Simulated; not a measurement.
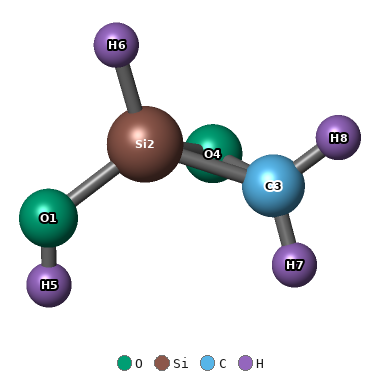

The system is CH₄O₂Si (SMILES O[SiH]1CO1) with the probe Ag+; the picture shows it without the atoms that are moved over the map. The probe is moved over the plane through the molecule's long axis and the normal of its main plane. Coordinates scanned: (1) x of the probe's Ag atom; (2) z of the probe's Ag atom. Nothing is relaxed (molecule and probe rigid). The grid has 19 × 19 points. At 74 points there is no value (left out of the scan, as a rule where atoms come close). Energies are in kJ/mol, from the lowest grid point. The calculation used an electronic-structure code, RHF/def2-SVP.

Range: x of the probe's Ag atom from −5.4 to 5.4 Å; z of the probe's Ag atom from −5.4 to 5.4 Å.

What landscape does the calculation give?

Answer. The lowest grid point is at x of the probe's Ag atom = 4.2 Å, z of the probe's Ag atom = 0.6 Å [nearest 1 O at 2.57 Å]. The highest grid point, x of the probe's Ag atom = −0.6 Å, z of the probe's Ag atom = −1.8 Å [nearest 1 H at 1.41 Å], lies 599 kJ/mol above the lowest.

| z of the probe's Ag atom ↓, x of the probe's Ag atom → | −5.4 | −4.2 | −3.0 | −1.8 | −0.6 | 0.6 | 1.8 | 3.0 | 4.2 | 5.4 |
| --- | --- | --- | --- | --- | --- | --- | --- | --- | --- | --- |
| 5.4 | 65 | 65 | 65 | 66 | 65 | 64 | 64 | 65 | 66 | 66 |
| 4.2 | 63 | 63 | 62 | 61 | 55 | 50 | 51 | 58 | 62 | 64 |
| 3.0 | 60 | 56 | 51 | 50 | 113 | – | 108 | 42 | 52 | 59 |
| 1.8 | 55 | 43 | 49 | 226 | – | – | – | 25 | 29 | 51 |
| 0.6 | 50 | 29 | – | – | – | – | – | – | 0 | 45 |
| −0.6 | 48 | 23 | 183 | – | – | – | – | – | 21 | 51 |
| −1.8 | 51 | 33 | 20 | – | 599 | – | – | – | 64 | 66 |
| −3.0 | 57 | 49 | 36 | 37 | 58 | 105 | 159 | 116 | 85 | 76 |
| −4.2 | 61 | 59 | 57 | 60 | 72 | 89 | 100 | 95 | 85 | 78 |
| −5.4 | 64 | 64 | 65 | 68 | 74 | 81 | 85 | 85 | 81 | 77 |

The table holds every second grid line.

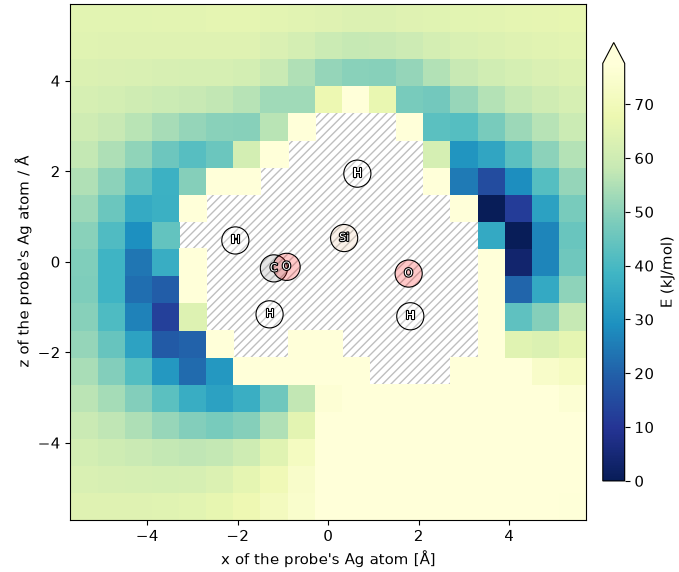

The picture shows one coloured cell a grid point, labelled circles for the molecule's atoms, projected on the plane, one colour for all values above the top of the scale, hatched blanks where no value was computed.

Each point was launched as `dft run input.yaml --threads 1 --pin off --max-ram 2560MiB --backend cpu --events-out ev --progress --plain --runs-dir out`. Time for the 287 points that were run: 5.8 min on 1 thread of AMD EPYC 9R45 96-Core Processor (Zen 5), with other jobs on the host.
